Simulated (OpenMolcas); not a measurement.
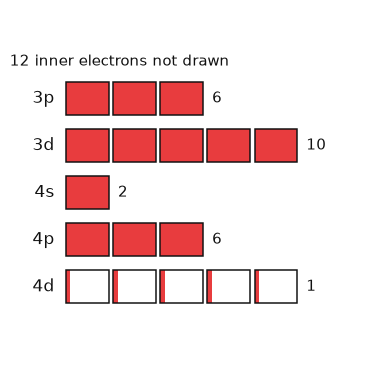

**Figure 1.** The outer shells of the leading configuration of the lowest level: a box for each of the 2l + 1 orbitals, shaded by the share of the shell that is filled, with the electron count at the right.

## Multiconfigurational calculation, with input and output: Mo⁵⁺ complex

System: Mo⁵⁺ with 6 ligands (OH; octahedron, 2.07 Å), neutralised by 6 outer point charges of +0.17 e, whose field is part of the energies.
Method: state-averaged CASSCF, active space 1 electron in the shell 4d, basis ANO-RCC-VDZP on the metal and ANO-RCC-VDZP on the ligands, DKH2 scalar Hamiltonian, spin-orbit coupling by RASSI with atomic mean-field integrals (OpenMolcas).

### The input
```
&GATEWAY
Coord
13

Mo 0.0 0.0 0.0
O 2.070000 0.000000 0.000000
H 2.479940 0.879119 0.000000
O 0.000000 2.070000 0.000000
H 0.000000 2.479940 0.879119
O -2.070000 0.000000 0.000000
H -2.479940 -0.879119 0.000000
O 0.000000 -2.070000 0.000000
H 0.000000 -2.479940 -0.879119
O 0.000000 0.000000 2.070000
H 0.879119 0.000000 2.479940
O 0.000000 0.000000 -2.070000
H -0.879119 0.000000 -2.479940
Basis=Mo.ANO-RCC-VDZP,H.ANO-RCC-VDZP,O.ANO-RCC-VDZP
Group=XYZ
NoMove
AngMom=0.0 0.0 0.0
AMFI
RICD
XField
3 Angstrom 0
5.270000 0.000000 0.000000 0.166667
0.000000 5.270000 0.000000 0.166667
0.000000 0.000000 5.270000 0.166667
&SEWARD
&RASSCF
FileOrb=start.orb
Symmetry=1
Spin=2
nActEl=1 0 0
Inactive=24 24
Ras2=5 0
CIRoot=5 5 1
SDav=5
CIMx=300
Iter=150 100
PrWF=0.3
OrbListing=Nothing
MaxOrb=0
LevShft=1.0
>>> COPY $Project.JobIph JOB001
&RASSI
NrOfJobIphs=1 5
1 2 3 4 5
IphNames
JOB001
EJob
SpinOrbit
DIPRint=1.0
SOCoupling=1000.0
Subsets=2
Property=9
'ANGMOM' 1 'ANGMOM' 2 'ANGMOM' 3 'MLTPL  1' 1 'MLTPL  1' 2 'MLTPL  1' 3
'AMFI' 1 'AMFI' 2 'AMFI' 3
SOProperty=3
'ANGMOM' 1 'ANGMOM' 2 'ANGMOM' 3
```

The file start.orb holds starting orbitals from an earlier step. A driver script formed the levels outside the program, from RASSI's spin-orbit matrix and the active-space energies, averaged over the components of each term or state.

Hardware: 1 thread of Arm Neoverse V1, 24 GiB of memory available, shared host.

Launched with:
```bash
OMP_NUM_THREADS=1 MOLCAS_MEM=2457 MOLCAS_PROJECT=a pymolcas a.inp > a.log  # once for each step of the input, in one work folder
```

### The program's output (extracts)
```
--- SEWARD ---
Basis set label: MO.ANO-RCC...6S5P3D1F.

      Electronic valence basis set:
      ------------------
      Associated Effective Charge  42.000000 au
      Associated Actual Charge     42.000000 au
      Nuclear Model: Point charge

      Shell  nPrim  nBasis  Cartesian Spherical Contaminant
         s      21       6        X
         p      18       5        X
         d      13       3                 X
         f       6       1                 X
                  Relativistic Douglas-Kroll-Hess integrals:
                    - DKH order of Hamiltonian: 2
                    - DKH order of Properties : 0
                  Atomic mean-field integrals
--- RASSCF ---
Wave function specifications:
      -----------------------------

      Number of closed shell electrons          96
      Number of electrons in active shells       1
      Max number of holes in RAS1 space          0
      Max nr of electrons in RAS3 space          0
      Number of inactive orbitals               48
      Number of active orbitals                  5
      Number of secondary orbitals             104
      Spin quantum number                      0.5
      State symmetry                             1
Orbital specifications:
      -----------------------

      Symmetry species                           1   2
                                                ag  au
      Frozen orbitals                            0   0
      Inactive orbitals                         24  24
      Active orbitals                            5   0
      RAS1 orbitals                              0   0
      RAS2 orbitals                              5   0
      RAS3 orbitals                              0   0
      Secondary orbitals                        49  55
      Deleted orbitals                           0   0
      Number of basis functions                 78  79
      Number of CSFs                             5
      Number of root(s) required                 5
      Iter CI   SX   CI       RASSCF       Energy    max ROT     max BLB   max BLB  Level Ln srch  Step   QN
          iter iter root      energy       change     param      element    value   shift minimum  type update
 Nr of preliminary CI iterations:   1
      Total energies have been shifted. Add                -4000.00 au
        1   1   10    0  -497.74560317    0.00E+00   1.32E-01*   8  36 2 -3.71E-01*  1.08   0.00    SX    NO
        2   1   11    0  -498.51914452   -7.74E-01*  7.90E-02   24  27 1 -1.98E-01*  0.87   0.00    SX    NO
        3   1   11    0  -498.80699829   -2.88E-01*  5.26E-02   24  27 1 -1.21E-01*  0.69   0.00    SX    NO
        4   1   11    0  -498.90506994   -9.81E-02* -2.26E-02   24  27 1 -5.62E-02*  0.76   0.00    SX    NO
        5   1   11    0  -498.93188978   -2.68E-02* -2.40E-02   24  27 1 -3.18E-02*  0.78   2.29    LS   YES
        6   1   10    0  -498.94423492   -1.23E-02* -1.14E-02   16  36 1  1.47E-02*  0.79   1.22    QN   YES
        7   1   10    0  -498.94635540   -2.12E-03* -7.42E-03   16  36 1  7.77E-03*  0.79   1.69    LS   YES
        8   1   10    0  -498.94677501   -4.20E-04* -3.21E-03   17  27 1 -7.55E-03*  0.79   1.05    QN   YES
        9   1   10    0  -498.94727455   -5.00E-04* -3.36E-03   17  27 1 -4.18E-03*  0.79   2.07    LS   YES
       10   1    9    0  -498.94745726   -1.83E-04* -1.94E-03   20  25 1 -2.87E-03*  0.79   1.03    QN   YES
        ...
       19   1    6    0  -498.94770275   -1.60E-07* -5.90E-05   19  30 1  7.36E-05   0.79   1.72    LS   YES
       20   1    6    0  -498.94770279   -3.40E-08* -2.21E-05    8  36 2 -6.05E-05   0.79   1.00    QN   YES
       21   1    5    0  -498.94770280   -1.73E-08*  2.92E-05    7  35 2 -2.57E-05   0.79   2.11    QN   YES
       22   1    5    0  -498.94770281   -9.10E-09  -5.73E-06   19  36 1  8.52E-06   0.79   1.11    QN   YES
      Convergence after 22 iterations
       23   1    5    0  -498.94770281   -9.72E-10  -5.73E-06    7  35 2  5.73E-06   0.79   1.11    QN   YES
      Natural orbitals and occupation numbers for root  1
      sym 1:   0.000000   0.000000  -0.000000   1.000000   0.000000
      Natural orbitals and occupation numbers for root  2
      sym 1:   1.000000  -0.000000  -0.000000   0.000000  -0.000000
      Natural orbitals and occupation numbers for root  3
      sym 1:  -0.000000   1.000000  -0.000000  -0.000000   0.000000
::    RASSCF root number  1 Total energy:  -4499.00633789
::    RASSCF root number  2 Total energy:  -4499.00633789
::    RASSCF root number  3 Total energy:  -4499.00382923
::    RASSCF root number  4 Total energy:  -4498.86100453
::    RASSCF root number  5 Total energy:  -4498.86100453
--- RASSI ---
SPIN-FREE ENERGIES:
  (Shifted by EMIN (a.u.) =      -4499.0063378918)

 SF State       Relative EMIN(au)   Rel lowest level(eV)    D:o, cm**(-1)

     1             0.0000000000        0.0000000000              0.0000
     2             0.0000000000        0.0000000000              0.0000
     3             0.0025086657        0.0682642714            550.5885
     4             0.1453333649        3.9547223279          31896.9867
     5             0.1453333649        3.9547223279          31896.9867
     Dipole printing threshold changed to   1.00000000E+00
Eigenvalues of complex Hamiltonian:
   -----------------------------------
  (Shifted by EMIN (a.u.) =      -4499.0063378918)

 SO State       Relative EMIN(au)   Rel lowest level(eV)    D:o, cm**(-1)

     1            -0.0021027252        0.0000000000              0.0000
     2            -0.0021027252        0.0000000000              0.0000
     3            -0.0002444226        0.0505669879            407.8503
     4            -0.0002444226        0.0505669879            407.8503
     5             0.0046013648        0.1824275813           1471.3777
     6             0.0046013648        0.1824275813           1471.3777
     7             0.1452863834        4.0106619632          32348.1703
     8             0.1452863834        4.0106619632          32348.1703
     9             0.1456347952        4.0201427295          32424.6378
    10             0.1456347952        4.0201427295          32424.6378
Weights of the five most important spin-orbit-free states for each spin-orbit state.

 SO State  Total energy (au)           Spin-free states, spin, and weights
 -------------------------------------------------------------------------------------------------------
    1        -0.002103       2 0.5  0.4996    1 0.5  0.4996    5 0.5  0.0004    4 0.5  0.0004    3 0.5  0.0000
    2        -0.002103       2 0.5  0.4996    1 0.5  0.4996    5 0.5  0.0004    4 0.5  0.0004    3 0.5  0.0000
    3        -0.000244       3 0.5  0.4500    1 0.5  0.2746    2 0.5  0.2746    4 0.5  0.0004    5 0.5  0.0004
    4        -0.000244       3 0.5  0.4500    1 0.5  0.2746    2 0.5  0.2746    4 0.5  0.0004    5 0.5  0.0004
    5         0.004601       3 0.5  0.5494    2 0.5  0.2253    1 0.5  0.2253    4 0.5  0.0000    5 0.5  0.0000
    6         0.004601       3 0.5  0.5494    2 0.5  0.2253    1 0.5  0.2253    4 0.5  0.0000    5 0.5  0.0000
    7         0.145286       5 0.5  0.4996    4 0.5  0.4996    3 0.5  0.0006    1 0.5  0.0001    2 0.5  0.0001
    8         0.145286       5 0.5  0.4996    4 0.5  0.4996    3 0.5  0.0006    1 0.5  0.0001    2 0.5  0.0001
    9         0.145635       4 0.5  0.4996    5 0.5  0.4996    2 0.5  0.0004    1 0.5  0.0004    3 0.5  0.0000
   10         0.145635       4 0.5  0.4996    5 0.5  0.4996    2 0.5  0.0004    1 0.5  0.0004    3 0.5  0.0000
 -------------------------------------------------------------------------------------------------------
```

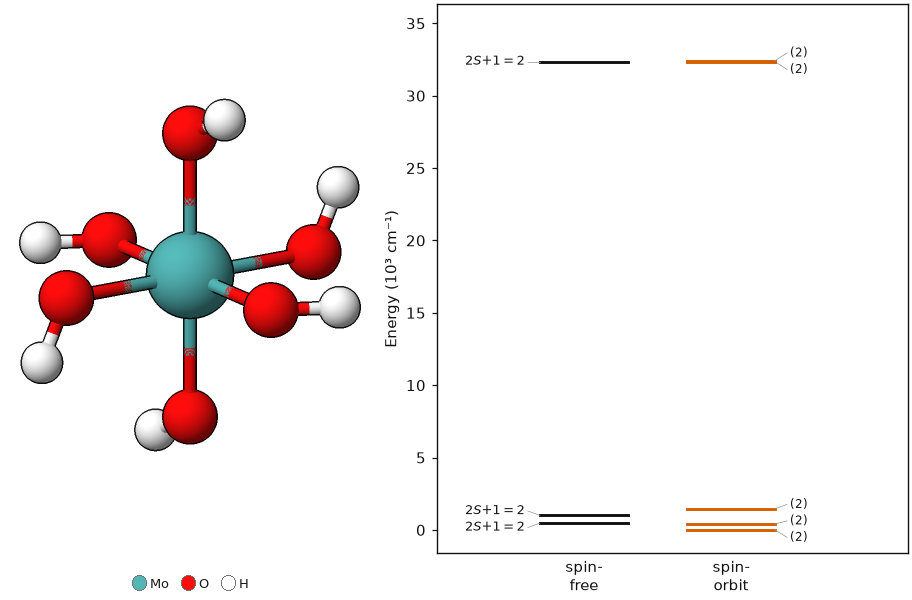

**Figure 2.** Mo⁵⁺ (4d) with 6 ligands, OH⁻, at 2.07 Å (arrangement: octahedron, Ci), neutralised by outer point charges of +0.17 e, and its levels. Labels give the representation in O, Td, D4 or D3 as the site allows (double group for half-integer spin) where it could be assigned and, in brackets, the degeneracy; spin-free states, where drawn, share the zero of the spin-orbit levels. The ground level is a Kramers doublet, 100 % from states of spin multiplicity 2. Its principal g values are all close to zero. The next level lies at 408 cm⁻¹. The active orbitals hold 70 to 86 % metal character (Löwdin), and the Mulliken charge of the metal is +2.27.

### Summary

- outcome: converged
- energy of the lowest spin-free term: −4499.00634 hartree
- energy of the lowest spin-orbit level: −4499.00844 hartree
- largest spread among components of a term: 0.0 cm⁻¹
- wall time: 16 s
- peak memory: 0.38 GiB

### Notes

Caveats: orbital doublet at a regular site, Jahn-Teller distortion not allowed for; covalent bonds, ligand orbitals missing from the active space; distances are set from ionic radii, not optimised.
